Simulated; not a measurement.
## C$_{2}$H$_{8}$B$_{2}$: nudged elastic band (part 1 of 2)

The run: nudged elastic band of C$_{2}$H$_{8}$B$_{2}$. Method and program: RKS BLYP/6-31G*.

The run did not end well. It belongs to a series of runs on one base structure; here: band between the two ends.

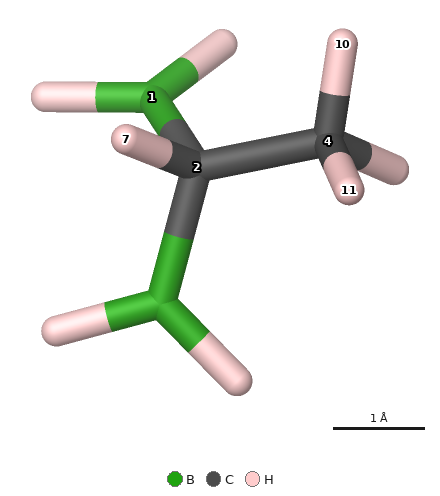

*The input geometry (stick view, seen at a tilt; atoms are numbered from 1 in the order of the input).*

Bond lengths as drawn: B–C 1.57 Å, B–H 1.20 to 1.21 Å, C–C 1.55 Å and C–H 1.10 to 1.12 Å.

### Input
```yaml
crystal:
  periodic: [false, false, false]
  atoms:
    - { symbol: B, position_ang: [-1.119687, 1.041639, -0.215122] }
    - { symbol: C, position_ang: [0.186416, 0.239855, 0.114981] }
    - { symbol: B, position_ang: [-0.104883, -0.544165, 1.441049] }
    - { symbol: C, position_ang: [0.854001, -0.543859, -1.044232] }
    - { symbol: H, position_ang: [-1.713678, 0.848488, -1.245745] }
    - { symbol: H, position_ang: [-1.551263, 1.852808, 0.560343] }
    - { symbol: H, position_ang: [0.831235, 1.066464, 0.512342] }
    - { symbol: H, position_ang: [-0.394158, 0.045066, 2.448369] }
    - { symbol: H, position_ang: [-0.048891, -1.747714, 1.466695] }
    - { symbol: H, position_ang: [1.078809, 0.106687, -1.906728] }
    - { symbol: H, position_ang: [1.79781, -1.021506, -0.730026] }
    - { symbol: H, position_ang: [0.184299, -1.343763, -1.401935] }
basis:
  gaussian: { orbitals: "6-31G*" }
hamiltonian:
  xc: blyp
neb:
  order_check: false
  images: 9
  f_tol: 0.03
  max_iterations: 55
  final_atoms:
    - { symbol: B, position_ang: [-1.21808863, 0.5306684, 0.0681491] }
    - { symbol: C, position_ang: [0.45888084, 0.61977894, -0.38350155] }
    - { symbol: B, position_ang: [0.04269321, -0.56446473, 0.81221465] }
    - { symbol: C, position_ang: [1.00884987, -0.89287297, -0.33439009] }
    - { symbol: H, position_ang: [-1.87206165, 0.25443303, -0.90425675] }
    - { symbol: H, position_ang: [-1.6720956, 1.29554043, 0.87254812] }
    - { symbol: H, position_ang: [1.08826873, 1.3712833, 0.10377775] }
    - { symbol: H, position_ang: [0.345024, -0.28749804, 1.93441119] }
    - { symbol: H, position_ang: [-1.21402133, -0.76110223, 0.62223967] }
    - { symbol: H, position_ang: [0.67778584, -1.43476749, -1.22649778] }
    - { symbol: H, position_ang: [2.07858052, -1.01149073, -0.13424025] }
    - { symbol: H, position_ang: [0.27619421, 0.88049208, -1.43046305] }
  initial_path:
    images:
      - { positions_ang: [[-1.119687, 1.041639, -0.215122], [0.186416, 0.239855, 0.114981], [-0.104883, -0.544165, 1.441049], [0.854001, -0.543859, -1.044232], [-1.713678, 0.848488, -1.245745], [-1.551263, 1.852808, 0.560343], [0.831235, 1.066464, 0.512342], [-0.394158, 0.045066, 2.448369], [-0.048891, -1.747714, 1.466695], [1.078809, 0.106687, -1.906728], [1.79781, -1.021506, -0.730026], [0.184299, -1.343763, -1.401935]] }
      - { positions_ang: [[-1.11450173, 1.00319572, -0.23254166], [0.2035249, 0.23061934, 0.1141386], [-0.09872788, -0.55412576, 1.43776503], [0.87358588, -0.56256747, -1.03236204], [-1.70847379, 0.76758993, -1.24126852], [-1.54684328, 1.83003957, 0.51193367], [0.85191427, 1.05621682, 0.49140194], [-0.3747107, 0.03339416, 2.44176002], [-0.06392246, -1.75064883, 1.45660533], [1.09621712, 0.08036339, -1.89727836], [1.8166259, -1.02829664, -0.70952358], [0.06532177, -1.10578021, -1.34063944]] }
      - { positions_ang: [[-1.10931647, 0.96475243, -0.24996132], [0.22063379, 0.22138368, 0.1132962], [-0.09257277, -0.56408652, 1.43448107], [0.89317077, -0.58127595, -1.02049209], [-1.70326958, 0.68669186, -1.23679205], [-1.54242355, 1.80727114, 0.46352434], [0.87259353, 1.04596965, 0.47046189], [-0.35526341, 0.02172231, 2.43515105], [-0.07895391, -1.75358366, 1.44651566], [1.11362524, 0.05403977, -1.88782872], [1.83544181, -1.03508729, -0.68902115], [-0.05365546, -0.86779742, -1.27934388]] }
      - { positions_ang: [[-1.1041312, 0.92630915, -0.26738098], [0.23774269, 0.21214802, 0.11245381], [-0.08641765, -0.57404728, 1.4311971], [0.91275565, -0.59998442, -1.00862213], [-1.69806537, 0.60579378, -1.23231557], [-1.53800383, 1.78450271, 0.41511502], [0.8932728, 1.03572247, 0.44952183], [-0.33581611, 0.01005047, 2.42854207], [-0.09398537, -1.75651849, 1.43642599], [1.13103337, 0.02771616, -1.87837909], [1.85425771, -1.04187793, -0.66851873], [-0.17263268, -0.62981464, -1.21804832]] }
      - { positions_ang: [[-1.09894594, 0.88786587, -0.28480064], [0.25485159, 0.20291235, 0.11161141], [-0.08026254, -0.58400804, 1.42791313], [0.93234053, -0.61869289, -0.99675217], [-1.69286115, 0.52489571, -1.2278391], [-1.53358411, 1.76173428, 0.36670569], [0.91395206, 1.02547529, 0.42858177], [-0.31636882, -0.00162138, 2.4219331], [-0.10901683, -1.75945332, 1.42633632], [1.14844149, 0.00139255, -1.86892945], [1.87307362, -1.04866857, -0.6480163], [-0.29160991, -0.39183185, -1.15675275]] }
      - { positions_ang: [[-1.09376067, 0.84942259, -0.3022203], [0.27196048, 0.19367669, 0.11076901], [-0.07410742, -0.5939688, 1.42462917], [0.95192542, -0.63740137, -0.98488222], [-1.68765694, 0.44399764, -1.22336262], [-1.52916438, 1.73896585, 0.31829636], [0.93463133, 1.01522811, 0.40764171], [-0.29692152, -0.01329322, 2.41532412], [-0.12404828, -1.76238815, 1.41624665], [1.16584961, -0.02493107, -1.85947981], [1.89188952, -1.05545921, -0.62751388], [-0.41058714, -0.15384906, -1.09545719]] }
      - { positions_ang: [[-1.11862626, 0.78567175, -0.22814642], [0.30934455, 0.27889714, 0.0119149], [-0.05074729, -0.58806798, 1.30214627], [0.96331031, -0.68849569, -0.85478379], [-1.72453788, 0.40608472, -1.15954145], [-1.55775063, 1.65028077, 0.42914671], [0.96535881, 1.08643915, 0.34686892], [-0.16853242, -0.06813419, 2.31914153], [-0.34204289, -1.56213097, 1.25744526], [1.06823686, -0.30689835, -1.73288341], [1.92922772, -1.04666552, -0.52885915], [-0.27323087, 0.05301917, -1.16245836]] }
      - { positions_ang: [[-1.14349186, 0.72192091, -0.15407254], [0.34672863, 0.36411759, -0.08693921], [-0.02738717, -0.58216717, 1.17966336], [0.9746952, -0.73959001, -0.72468537], [-1.76141883, 0.3681718, -1.09572028], [-1.58633687, 1.56159568, 0.53999707], [0.99608629, 1.15765019, 0.28609613], [-0.04014331, -0.12297515, 2.22295895], [-0.5600375, -1.36187378, 1.09864386], [0.9706241, -0.58886564, -1.606287], [1.96656592, -1.03787182, -0.43020443], [-0.1358746, 0.25988739, -1.22945954]] }
      - { positions_ang: [[-1.16835745, 0.65817007, -0.07999866], [0.3841127, 0.44933804, -0.18579332], [-0.00402704, -0.57626635, 1.05718046], [0.98608009, -0.79068433, -0.59458694], [-1.79829977, 0.33025887, -1.0318991], [-1.61492312, 1.4729106, 0.65084742], [1.02681377, 1.22886123, 0.22532333], [0.08824579, -0.17781612, 2.12677636], [-0.77803211, -1.1616166, 0.93984246], [0.87301135, -0.87083292, -1.47969059], [2.00390412, -1.02907812, -0.3315497], [0.00148167, 0.46675562, -1.29646071]] }
      - { positions_ang: [[-1.19322304, 0.59441924, -0.00592478], [0.42149677, 0.53455849, -0.28464744], [0.01933308, -0.57036554, 0.93469756], [0.99746498, -0.84177865, -0.46448852], [-1.83518071, 0.29234595, -0.96807793], [-1.64350936, 1.38422551, 0.76169777], [1.05754125, 1.30007227, 0.16455054], [0.21663489, -0.23265708, 2.03059377], [-0.99602672, -0.96135941, 0.78104106], [0.7753986, -1.15280021, -1.35309419], [2.04124232, -1.02028442, -0.23289498], [0.13883794, 0.67362385, -1.36346188]] }
      - { positions_ang: [[-1.21808863, 0.5306684, 0.0681491], [0.45888084, 0.61977894, -0.38350155], [0.04269321, -0.56446473, 0.81221465], [1.00884987, -0.89287297, -0.33439009], [-1.87206165, 0.25443303, -0.90425675], [-1.6720956, 1.29554043, 0.87254812], [1.08826873, 1.3712833, 0.10377775], [0.345024, -0.28749804, 1.93441119], [-1.21402133, -0.76110223, 0.62223967], [0.67778584, -1.43476749, -1.22649778], [2.07858052, -1.01149073, -0.13424025], [0.27619421, 0.88049208, -1.43046305]] }
```

Launch command:
```bash
dft run input.yaml --threads 1 --pin off --max-ram 2048MiB --backend cpu --events-out ev --progress --plain --runs-dir out
```

### The program's output
```
Engine: dft, x86_64-unknown-linux-gnu
Functional definition: BLYP
  parameter beta = 0.0042
  parameter a = 0.04918
  parameter b = 0.132
  parameter c = 0.2533
  parameter d = 0.349
  exchange = b88_x(beta = beta)
  correlation = lyp_c(a = a, b = b, c = c, d = d)
976 factors; their error is unknown
mean field evaluation 1: about -3545.4783 eV, gradient 5.5e1 eV
mean field evaluation 2: about -3532.6996 eV, gradient 8.6e1 eV
mean field evaluation 4: about -3553.3671 eV, gradient 3.9e0 eV
mean field evaluation 8: about -3553.4066 eV, gradient 4.0e-2 eV
mean field evaluation 16: about -3553.3288 eV, gradient 6.7e-5 eV
mean field -3553.32875355 eV, -130.5824231601 hartree, gradient 9.3e-6 eV, S^2 0.000000; 0 other end points of the search recorded, 0 dependent functions left out
the calculation of the forces begins
reference -3553.32906082 eV, -130.5824344521 hartree; 15, 15 occupied and 61, 61 virtual orbitals, 976 factors
976 factors; their error is unknown
mean field evaluation 32: about -3553.3962 eV, gradient 2.2e-4 eV
mean field -3553.39622568 eV, -130.5849027153 hartree, gradient 9.4e-6 eV, S^2 0.000000; 0 other end points of the search recorded, 0 dependent functions left out
[... from here on the field's lines of each further geometry are left out, up to the last ...]
NEB iter   1: max|band force component| = 1.281e1 eV/Å  barrier→ = 7.6352 eV  barrier← = 7.7026 eV  Δτ_max = 0.2000 Å  (341 SCF iters)
NEB iter   2: max|band force component| = 2.952e0 eV/Å  barrier→ = 5.0000 eV  barrier← = 5.0674 eV  Δτ_max = 0.2000 Å  (289 SCF iters)
NEB iter   3: max|band force component| = 2.242e0 eV/Å  barrier→ = 4.2016 eV  barrier← = 4.2691 eV  Δτ_max = 0.1959 Å  (277 SCF iters)
NEB iter   4: max|band force component| = 2.003e0 eV/Å  barrier→ = 4.2112 eV  barrier← = 4.2787 eV  Δτ_max = 0.1932 Å  (279 SCF iters)
NEB iter   5: max|band force component| = 1.399e0 eV/Å  barrier→ = 4.4732 eV  barrier← = 4.5406 eV  Δτ_max = 0.1976 Å  (268 SCF iters)
NEB iter   6: max|band force component| = 8.972e-1 eV/Å  barrier→ = 4.1640 eV  barrier← = 4.2315 eV  Δτ_max = 0.1697 Å  (279 SCF iters)
NEB iter   7: max|band force component| = 7.989e-1 eV/Å  barrier→ = 4.2159 eV  barrier← = 4.2834 eV  Δτ_max = 0.1080 Å  (264 SCF iters)
NEB iter   8: max|band force component| = 7.846e-1 eV/Å  barrier→ = 4.1210 eV  barrier← = 4.1885 eV  Δτ_max = 0.2000 Å  (267 SCF iters)
NEB iter   9: max|band force component| = 1.162e0 eV/Å  barrier→ = 4.0068 eV  barrier← = 4.0743 eV  Δτ_max = 0.1004 Å  (276 SCF iters)
NEB iter  10: max|band force component| = 1.147e0 eV/Å  barrier→ = 3.7460 eV  barrier← = 3.8135 eV  Δτ_max = 0.1005 Å  (267 SCF iters)
NEB iter  11: max|band force component| = 1.105e0 eV/Å  barrier→ = 3.4643 eV  barrier← = 3.5318 eV  Δτ_max = 0.0997 Å  (266 SCF iters)
NEB iter  12: max|band force component| = 1.190e0 eV/Å  barrier→ = 3.1717 eV  barrier← = 3.2392 eV  Δτ_max = 0.1012 Å  (270 SCF iters)
NEB iter  13: max|band force component| = 1.474e0 eV/Å  barrier→ = 2.8733 eV  barrier← = 2.9408 eV  Δτ_max = 0.1010 Å  (266 SCF iters)
NEB iter  14: max|band force component| = 2.433e0 eV/Å  barrier→ = 2.8190 eV  barrier← = 2.8865 eV  Δτ_max = 0.2000 Å  (273 SCF iters)
NEB iter  15: max|band force component| = 2.652e0 eV/Å  barrier→ = 2.5271 eV  barrier← = 2.5946 eV  Δτ_max = 0.2000 Å  (284 SCF iters)
NEB iter  16: max|band force component| = 3.113e0 eV/Å  barrier→ = 2.1715 eV  barrier← = 2.2390 eV  Δτ_max = 0.0990 Å  (268 SCF iters)
NEB iter  17: max|band force component| = 2.410e0 eV/Å  barrier→ = 1.8889 eV  barrier← = 1.9564 eV  Δτ_max = 0.1006 Å  (269 SCF iters)
NEB iter  18: max|band force component| = 1.600e0 eV/Å  barrier→ = 1.5264 eV  barrier← = 1.5938 eV  Δτ_max = 0.1001 Å  (263 SCF iters)
NEB iter  19: max|band force component| = 8.658e-1 eV/Å  barrier→ = 1.5885 eV  barrier← = 1.6560 eV  Δτ_max = 0.1980 Å  (264 SCF iters)
NEB iter  20: max|band force component| = 1.080e0 eV/Å  barrier→ = 1.9041 eV  barrier← = 1.9715 eV  Δτ_max = 0.1002 Å  (264 SCF iters)
NEB iter  21: max|band force component| = 5.504e-1 eV/Å  barrier→ = 2.0570 eV  barrier← = 2.1244 eV  Δτ_max = 0.1993 Å  (263 SCF iters)
NEB iter  22: max|band force component| = 8.874e-1 eV/Å  barrier→ = 2.0807 eV  barrier← = 2.1482 eV  Δτ_max = 0.0999 Å  (263 SCF iters)
NEB iter  23: max|band force component| = 6.089e-1 eV/Å  barrier→ = 2.0904 eV  barrier← = 2.1579 eV  Δτ_max = 0.1011 Å  (262 SCF iters)
NEB iter  24: max|band force component| = 5.987e-1 eV/Å  barrier→ = 2.1441 eV  barrier← = 2.2116 eV  Δτ_max = 0.0503 Å  (255 SCF iters)
NEB iter  25: max|band force component| = 1.015e0 eV/Å  barrier→ = 2.0777 eV  barrier← = 2.1452 eV  CI = image 5  Δτ_max = 0.0500 Å  (261 SCF iters)
NEB iter  26: max|band force component| = 1.181e0 eV/Å  barrier→ = 2.1331 eV  barrier← = 2.2005 eV  CI = image 5  Δτ_max = 0.1006 Å  (268 SCF iters)
NEB iter  27: max|band force component| = 1.131e0 eV/Å  barrier→ = 1.9697 eV  barrier← = 2.0371 eV  CI = image 5  Δτ_max = 0.2000 Å  (263 SCF iters)
NEB iter  28: max|band force component| = 1.109e0 eV/Å  barrier→ = 1.6884 eV  barrier← = 1.7559 eV  CI = image 5  Δτ_max = 0.2000 Å  (263 SCF iters)
NEB iter  29: max|band force component| = 1.094e0 eV/Å  barrier→ = 1.4350 eV  barrier← = 1.5025 eV  CI = image 5  Δτ_max = 0.2000 Å  (272 SCF iters)
NEB iter  30: max|band force component| = 1.170e0 eV/Å  barrier→ = 1.2941 eV  barrier← = 1.3616 eV  CI = image 5  Δτ_max = 0.1938 Å  (266 SCF iters)
NEB iter  31: max|band force component| = 2.011e0 eV/Å  barrier→ = 1.6686 eV  barrier← = 1.7361 eV  CI = image 5  Δτ_max = 0.2000 Å  (261 SCF iters)
NEB iter  32: max|band force component| = 1.381e0 eV/Å  barrier→ = 1.8131 eV  barrier← = 1.8806 eV  CI = image 5  Δτ_max = 0.2000 Å  (269 SCF iters)
NEB iter  33: max|band force component| = 1.438e0 eV/Å  barrier→ = 2.2335 eV  barrier← = 2.3010 eV  CI = image 5  Δτ_max = 0.1003 Å  (262 SCF iters)
NEB iter  34: max|band force component| = 9.026e-1 eV/Å  barrier→ = 2.3229 eV  barrier← = 2.3903 eV  CI = image 5  Δτ_max = 0.1996 Å  (271 SCF iters)
NEB iter  35: max|band force component| = 7.270e-1 eV/Å  barrier→ = 2.3779 eV  barrier← = 2.4454 eV  CI = image 5  Δτ_max = 0.1951 Å  (265 SCF iters)
NEB iter  36: max|band force component| = 9.952e-1 eV/Å  barrier→ = 2.3355 eV  barrier← = 2.4030 eV  CI = image 5  Δτ_max = 0.1008 Å  (269 SCF iters)
NEB iter  37: max|band force component| = 6.644e-1 eV/Å  barrier→ = 2.2970 eV  barrier← = 2.3645 eV  CI = image 5  Δτ_max = 0.1005 Å  (261 SCF iters)
NEB iter  38: max|band force component| = 4.568e-1 eV/Å  barrier→ = 2.3041 eV  barrier← = 2.3716 eV  CI = image 5  Δτ_max = 0.1004 Å  (264 SCF iters)
NEB iter  39: max|band force component| = 4.028e-1 eV/Å  barrier→ = 2.3003 eV  barrier← = 2.3678 eV  CI = image 5  Δτ_max = 0.1005 Å  (266 SCF iters)
NEB iter  40: max|band force component| = 3.424e-1 eV/Å  barrier→ = 2.2947 eV  barrier← = 2.3622 eV  CI = image 5  Δτ_max = 0.1003 Å  (255 SCF iters)
NEB iter  41: max|band force component| = 2.722e-1 eV/Å  barrier→ = 2.2916 eV  barrier← = 2.3591 eV  CI = image 5  Δτ_max = 0.1002 Å  (267 SCF iters)
NEB iter  42: max|band force component| = 3.608e-1 eV/Å  barrier→ = 2.2904 eV  barrier← = 2.3579 eV  CI = image 5  Δτ_max = 0.0502 Å  (271 SCF iters)
NEB iter  43: max|band force component| = 1.262e-1 eV/Å  barrier→ = 2.2896 eV  barrier← = 2.3570 eV  CI = image 5  Δτ_max = 0.0844 Å  (269 SCF iters)
NEB iter  44: max|band force component| = 1.383e-1 eV/Å  barrier→ = 2.2893 eV  barrier← = 2.3568 eV  CI = image 5  Δτ_max = 0.0423 Å  (268 SCF iters)
NEB iter  45: max|band force component| = 1.269e-1 eV/Å  barrier→ = 2.2892 eV  barrier← = 2.3567 eV  CI = image 5  Δτ_max = 0.0422 Å  (258 SCF iters)
NEB iter  46: max|band force component| = 1.150e-1 eV/Å  barrier→ = 2.2891 eV  barrier← = 2.3566 eV  CI = image 5  Δτ_max = 0.0423 Å  (250 SCF iters)
NEB iter  47: max|band force component| = 2.368e-1 eV/Å  barrier→ = 2.2891 eV  barrier← = 2.3566 eV  CI = image 5  Δτ_max = 0.0211 Å  (228 SCF iters)
NEB iter  48: max|band force component| = 1.462e-1 eV/Å  barrier→ = 2.2891 eV  barrier← = 2.3566 eV  CI = image 5  Δτ_max = 0.0211 Å  (248 SCF iters)
NEB iter  49: max|band force component| = 1.665e-1 eV/Å  barrier→ = 2.2891 eV  barrier← = 2.3566 eV  CI = image 5  Δτ_max = 0.0211 Å  (223 SCF iters)
NEB iter  50: max|band force component| = 2.387e-1 eV/Å  barrier→ = 2.2891 eV  barrier← = 2.3566 eV  CI = image 5  Δτ_max = 0.0422 Å  (215 SCF iters)
NEB iter  51: max|band force component| = 3.286e-1 eV/Å  barrier→ = 2.2891 eV  barrier← = 2.3566 eV  CI = image 5  Δτ_max = 0.0422 Å  (222 SCF iters)
NEB iter  52: max|band force component| = 3.454e-1 eV/Å  barrier→ = 2.2891 eV  barrier← = 2.3566 eV  CI = image 5  Δτ_max = 0.0843 Å  (212 SCF iters)
NEB iter  53: max|band force component| = 3.675e-1 eV/Å  barrier→ = 2.2891 eV  barrier← = 2.3566 eV  CI = image 5  Δτ_max = 0.1350 Å  (205 SCF iters)
NEB iter  54: max|band force component| = 6.421e-1 eV/Å  barrier→ = 2.2891 eV  barrier← = 2.3566 eV  CI = image 5  Δτ_max = 0.0683 Å  (201 SCF iters)
the calculation of the forces begins
reference -3552.22754168 eV, -130.5419543704 hartree; 15, 15 occupied and 61, 61 virtual orbitals, 976 factors
these checks for a lower state are left out or cut short: starts, cluster_reference, orbital_swaps, neighbouring_geometries, increment
976 factors; their error is unknown
mean field -3552.77451101 eV, -130.5620551227 hartree, gradient 3.5e-5 eV, S^2 0.000000; 0 other end points of the search recorded, 0 dependent functions left out
the calculation of the forces begins
reference -3552.77479676 eV, -130.5620656236 hartree; 15, 15 occupied and 61, 61 virtual orbitals, 976 factors
NEB iter  55: max|band force component| = 5.669e-1 eV/Å  barrier→ = 2.2891 eV  barrier← = 2.3566 eV  CI = image 5  Δτ_max = 0.0660 Å  (212 SCF iters)
```

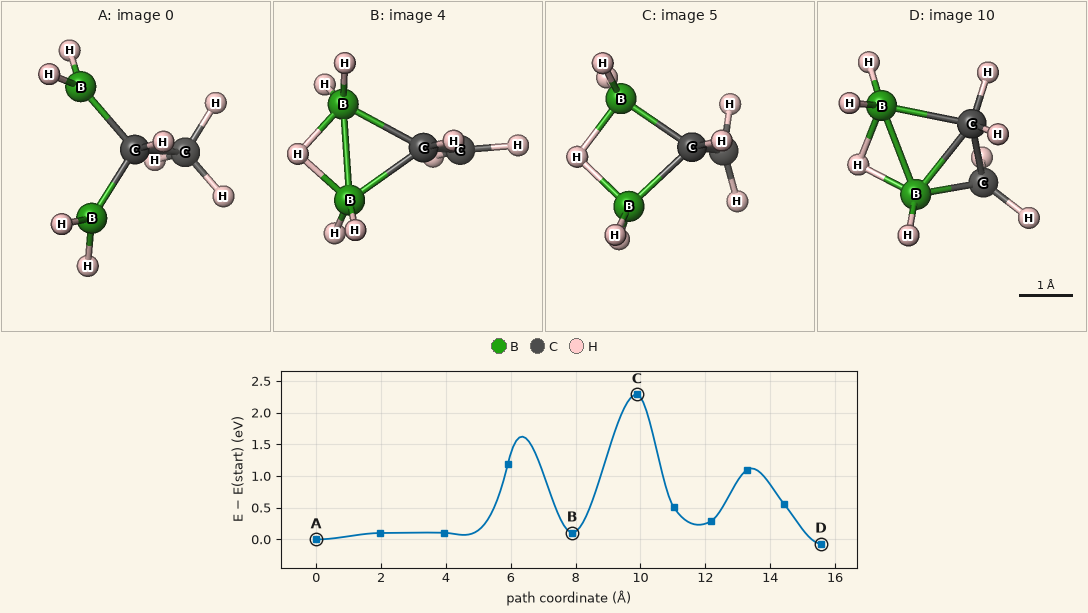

*Images of the last band (counted from 0; ball-and-stick, seen at a tilt) above the energy along the path; the line is a cubic interpolation that uses the forces.*

The highest image is number 5, 2.289 eV above the start and 2.357 eV above the end (the climbing image); the end lies 0.067 eV below the start. A further maximum stands at image 3, 1.189 eV from the start. A further maximum stands at image 8, 1.102 eV from the start. The path is 15.57 Å long. The band had not converged after 55 iterations.

Cost: the BLYP/6-31G* path search behind this (12 atoms in its input) lasted 36 min of wall time on one thread of Intel Xeon at 2.5 GHz (Skylake/Cascade Lake), with a peak memory of 0.12 GiB. The host was shared with other jobs. The program was a development build.
